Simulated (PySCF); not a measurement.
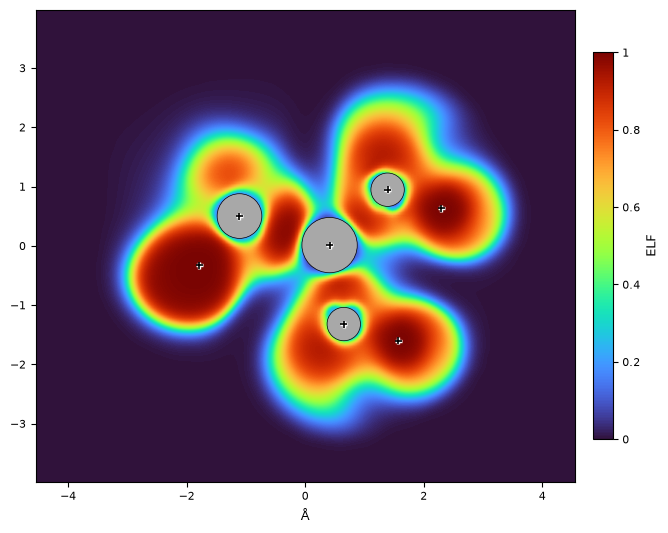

The ELF on a plane through atoms (crosses mark nuclei in the plane; grey discs cover the cores).

Method: PBE0/def2-SVPD, SCF density, gas phase (PySCF 2.14.0).

Candidates:
A. C₄H₁₁OPSi
B. C₆H₁₄S (SMILES CCS[C@H](C)CC)
C. C₄H₁₂BNO₂ (SMILES CN(C)CCB(O)O)

Which system is this?

Answer. Candidate C: C₄H₁₂BNO₂ on the plane of atoms B6, O7 and H19, which holds C, B, O and H. B–O (1.35 Å): the ELF peaks at about 0.90 between the atoms; a polar covalent bond. C–B (1.60 Å): the ELF peaks at about 1 between the atoms; a covalent bond.

Time and hardware: 3 timed runs behind this (TDDFT PBE0/def2-SVPD) needed 40 s to 2.3 min of wall time each, on one thread of Intel Xeon 6975P-C or Intel Xeon Platinum 8488C (where recorded). Some shared hosts.
